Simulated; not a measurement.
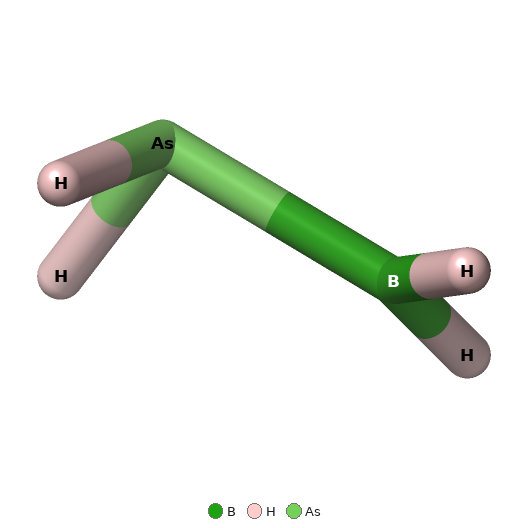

Computed geometry: PBE0-D4/def2-TZVP optimisation. Properties computed with RKS PBE0-D4/def2-TZVP.

> Give the harmonic zero-point energy at this level.

93.8 kJ/mol.

> Give the dipole moment at this level.

0.48 D.

Run time: the PBE0-D4/def2-TZVP vibrational analysis behind this (6 atoms in its input) needed 47 s of wall time on 4 threads (processor not recorded). The program was a development build.
